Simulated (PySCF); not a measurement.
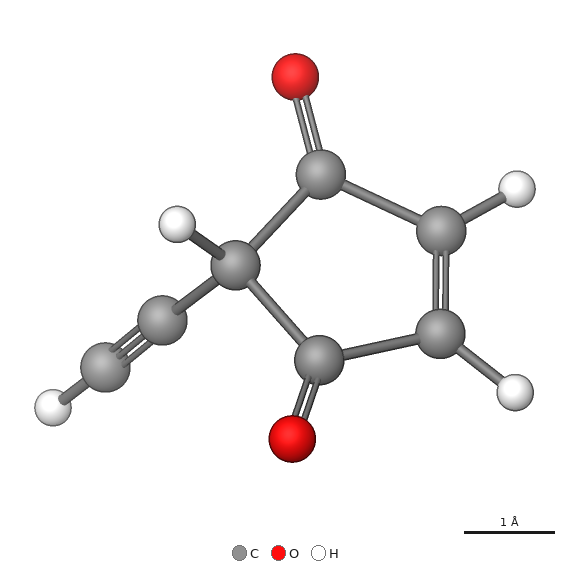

A ball-and-stick model of a molecule.

The geometry was computed by an optimisation with GFN2-xTB. No frequency run is at hand to confirm it as a minimum.

Description:

It has 13 atoms: 7 carbon, 4 hydrogen and 2 oxygen (C7H4O2). Its SMILES string is `C#CC1C(=O)C=CC1=O`. Independent rings (smallest set): 1 of 5 members. Among its groups: ketone, alkene, alkyne. Coordination: 2 C linear; 1 C tetrahedral; 4 C trigonal planar.

The parts below concern this one geometry. Atoms keep their numbers from picture to picture.

### Electronic properties

No frequency run is at hand to confirm it as a minimum. Properties computed with PBE0/def2-SVPD, gas phase (PySCF 2.14.0). Excitations: vertical, linear response.

What does the calculation give?

- dipole moment: 2.26 D
- HOMO energy (Kohn–Sham orbital): −7.56 eV
- LUMO energy (Kohn–Sham orbital): −3.08 eV
- HOMO–LUMO gap: 4.47 eV
- mean static polarisability: 81.4 bohr³
- lowest vertical singlet excitation: 2.89 eV
- its oscillator strength: 0.001

### Quadrupole coupling

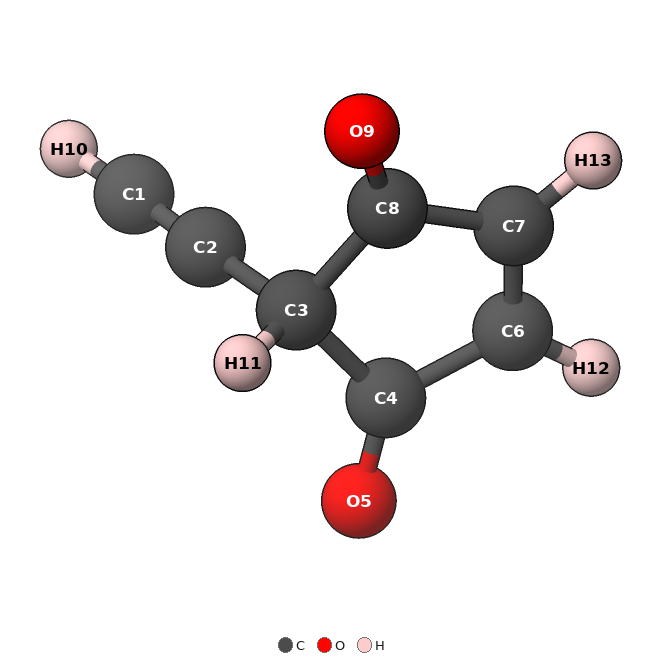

No frequency run is at hand to confirm it as a minimum. Electric field gradients from the ground-state density, PBE0/pcSseg-1 (PySCF 2.14.0), non-relativistic apart from any core potentials.

Give the largest field-gradient component, the quadrupole coupling constant and the asymmetry for 17O at O5 (Q = −25.6 mb), 2H at H10 (Q = 2.86 mb), 2H at H11 (Q = 2.86 mb), 2H at H12 (Q = 2.86 mb).

```tsv
atom	V_zz (a.u.)	e²qQ/h (MHz)	η
O5	−1.981	11.91	0.52
H10	0.396	0.266	0.00
H11	0.297	0.200	0.02
H12	0.330	0.222	0.02
```

### NMR shielding

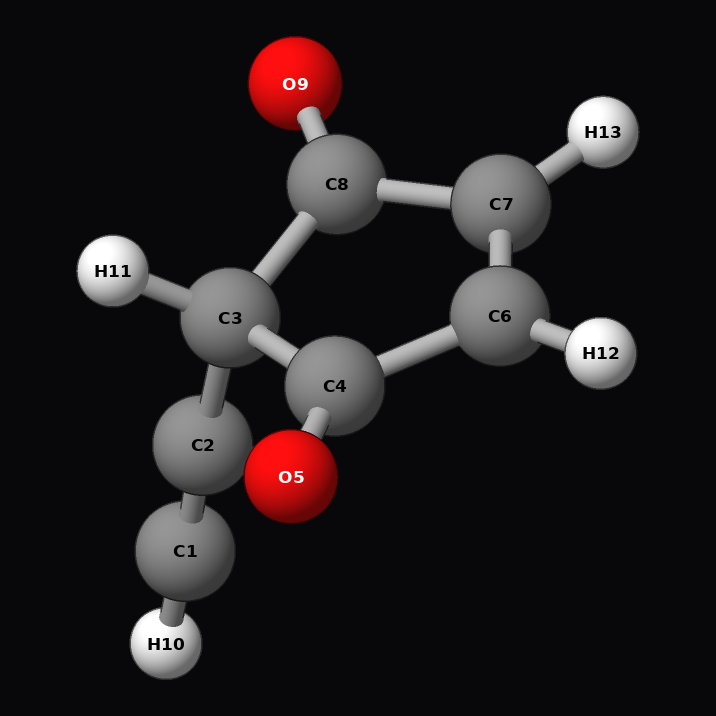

No frequency run is at hand to confirm it as a minimum. Properties computed with GIAO PBE0/pcSseg-1 NMR shielding, non-relativistic, gas phase (PySCF 2.14.0). Principal shieldings σ11 ≤ σ22 ≤ σ33, span Ω = σ33 − σ11, skew κ = 3(σiso − σ22)/Ω.

Give the shielding tensors of the O atoms.

| atom | σ11 | σ22 | σ33 | σiso | Ω | κ |
| --- | --- | --- | --- | --- | --- | --- |
| O5, O9 | −1005.1 | −380.3 | 353.2 | −344.1 | 1358.2 | 0.08 |

Shieldings and span in ppm.

Wall time of the runs with 13 atoms in the input: PBE0/pcSseg-1 NMR shielding, 61 s; TDDFT PBE0/def2-SVPD, 77 s. They ran on one thread (processor not recorded). This isn't a like-for-like benchmark.
